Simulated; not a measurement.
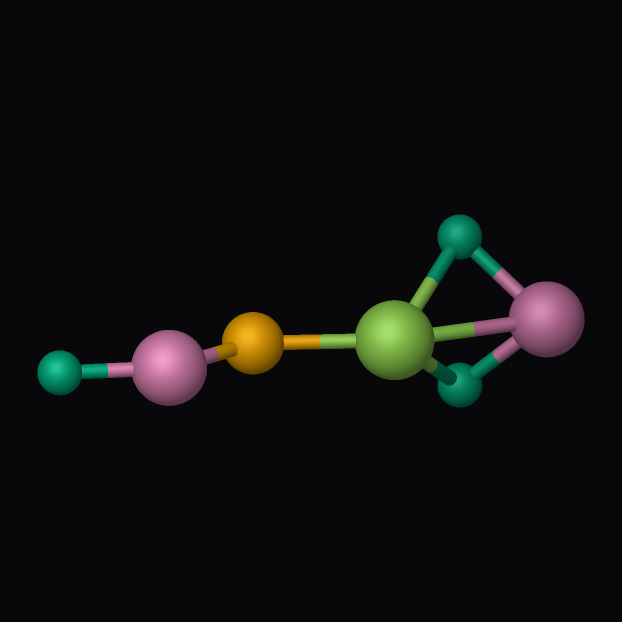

Rendered structure (ball-and-stick style). Colours: silicon pink, aluminium green, carbon orange, hydrogen teal.

What is the molecular formula?

Answer. CH3AlSi2, 7 atoms: 1 carbon, 3 hydrogen, 1 aluminium and 2 silicon.

Count the bonded pairs by element.

Answer. 3 Si–H, 2 Al–H, 1 Al–Si, 1 C–Al, 1 C–Si. Sticks follow a distance rule.

More results for the same structure follow; atom numbers are the same in all pictures, views and colours differ. The computed structure is the end point of a PBE0-D4/def2-TZVP optimisation. No frequency run is at hand to confirm it as a minimum.

### Dipole moment

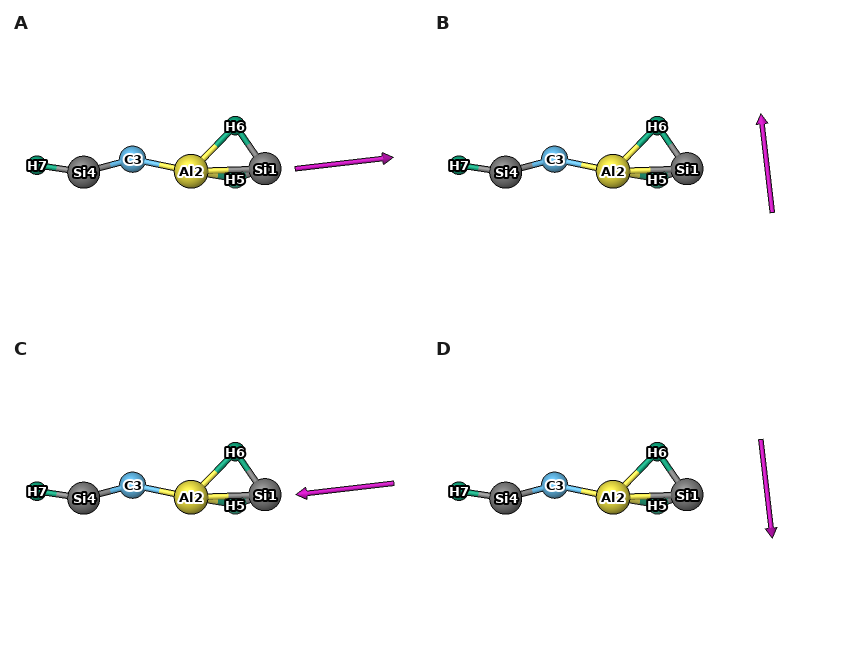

The same molecule four times, each with an arrow. No frequency run is at hand to confirm it as a minimum. Properties computed with RKS PBE0-D4/def2-TZVP.

Which arrow points along the dipole moment, from the negative to the positive end?

Answer. C. The dipole moment is 4.94 D; it points from the side of Si1 to the side of H7 (the outermost atoms at the two ends).

### Electronic properties

No frequency run is at hand to confirm it as a minimum. Level of theory: RKS PBE0-D4/def2-TZVPP.

Give the HOMO–LUMO gap at this level.

Answer. 2.77 eV.

What is the HOMO energy (Kohn–Sham orbital)?

Answer. −6.10 eV.

Estimate the dispersion correction.

Answer. −15.3 kJ/mol.

### Charges

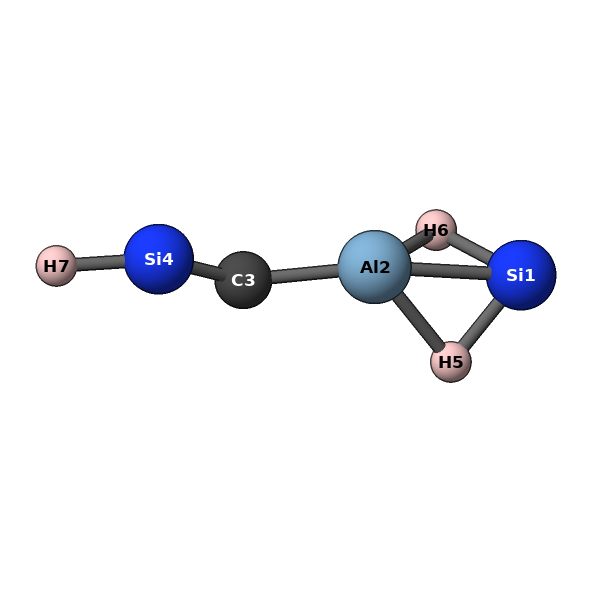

The questions are on Mulliken charges. No frequency run is at hand to confirm it as a minimum. Method: RKS PBE0-D4/def2-TZVP.

Which atom carries the highest charge (most positive or least negative)?

Answer. Al2 (0.27 e).

And the lowest?

Answer. C3 (−0.27 e).

List the Mulliken charges.

| atom | value (e) |
| --- | --- |
| Si1 | −0.21 |
| Al2 | 0.27 |
| C3 | −0.27 |
| Si4 | 0.09 |
| H5 | 0.02 |
| H6 | 0.02 |
| H7 | 0.07 |

Mulliken values depend strongly on the basis set and can even reverse the polarity of a bond.

Wall times with 7 atoms in the input: PBE0-D4/def2-TZVPP, 3.5 s; PBE0-D4/def2-TZVP, 38 s. They ran on 2 threads of Arm Neoverse V1. Launch command: `dft run in.yaml --threads 2 --pin off --events-out ev --progress --plain --max-ram 4352MiB`. The times give a sense of scale, and aren't a controlled comparison. The hosts were shared, and the program was a development build.
